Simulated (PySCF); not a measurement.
```json
{"atom": "B", "x (Å)": "0.0034", "y (Å)": "0.0013", "z (Å)": "-0.2419"}
{"atom": "P", "x (Å)": "-0.0087", "y (Å)": "-0.0198", "z (Å)": "1.7831"}
{"atom": "H", "x (Å)": "-1.2689", "y (Å)": "-0.0023", "z (Å)": "2.4347"}
{"atom": "H", "x (Å)": "0.6221", "y (Å)": "1.0490", "z (Å)": "2.4712"}
{"atom": "H", "x (Å)": "0.5867", "y (Å)": "-1.1140", "z (Å)": "2.4626"}
{"atom": "C", "x (Å)": "1.5764", "y (Å)": "0.0003", "z (Å)": "-0.6348"}
{"atom": "H", "x (Å)": "1.6397", "y (Å)": "0.0131", "z (Å)": "-1.7378"}
{"atom": "H", "x (Å)": "2.1245", "y (Å)": "-0.8999", "z (Å)": "-0.3063"}
{"atom": "H", "x (Å)": "2.1358", "y (Å)": "0.8845", "z (Å)": "-0.2832"}
{"atom": "C", "x (Å)": "-0.7801", "y (Å)": "1.3733", "z (Å)": "-0.6114"}
{"atom": "H", "x (Å)": "-0.8114", "y (Å)": "1.4458", "z (Å)": "-1.7135"}
{"atom": "H", "x (Å)": "-0.2814", "y (Å)": "2.2918", "z (Å)": "-0.2564"}
{"atom": "H", "x (Å)": "-1.8300", "y (Å)": "1.4046", "z (Å)": "-0.2717"}
{"atom": "C", "x (Å)": "-0.7875", "y (Å)": "-1.3550", "z (Å)": "-0.6504"}
{"atom": "H", "x (Å)": "-1.8359", "y (Å)": "-1.3934", "z (Å)": "-0.3077"}
{"atom": "H", "x (Å)": "-0.2903", "y (Å)": "-2.2842", "z (Å)": "-0.3223"}
{"atom": "H", "x (Å)": "-0.8227", "y (Å)": "-1.3957", "z (Å)": "-1.7540"}
```

Geometry: PBE0-D3(BJ)/def2-SVP.

Computed with PBE0/pcSseg-1, SCF density, gas phase, non-relativistic in PySCF.

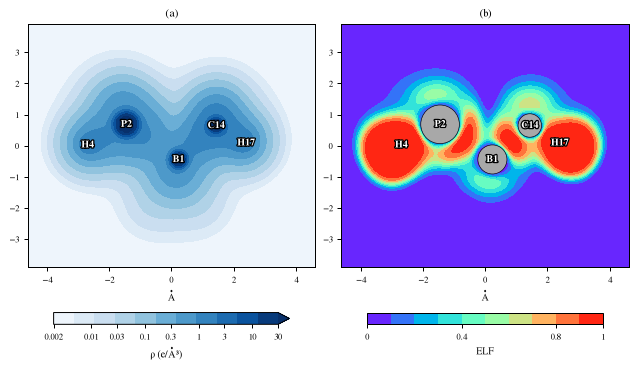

C3H12BP (B(PH3)Me3). (a) electron density; (b) ELF on the plane of atoms B1, C14 and H17. Grey discs cover the atomic cores in the ELF map.

### What does the map show?

The plane passes through B, P, H and C nuclei. C–B (1.62 Å): the density is about 1.3 e/Å³ at the midpoint; the ELF peaks at about 0.95 between the atoms, as expected for localised, covalent bonding. B–P (2.03 Å): the density is about 0.78 e/Å³ at the midpoint, with its minimum of 0.61 e/Å³ about 0.6 Å from B; the ELF peaks at about 0.95 between the atoms; a shared electron pair. C–H (1.10 Å): ρ is about 1.9 e/Å³ halfway; the ELF climbs to about 1 towards the hydrogen, as it does in any bond to H: a covalent bond by its length. P–H (1.42 Å): ρ at the midpoint is about 1.1 e/Å³; the ELF climbs to about 1 towards the hydrogen.

Cost: the PBE0/pcSseg-1 NMR shielding run behind this (17 atoms in its input) took 22 s on one thread of Arm Neoverse V1, with a peak memory of 0.8 GiB. The host was shared with other jobs.
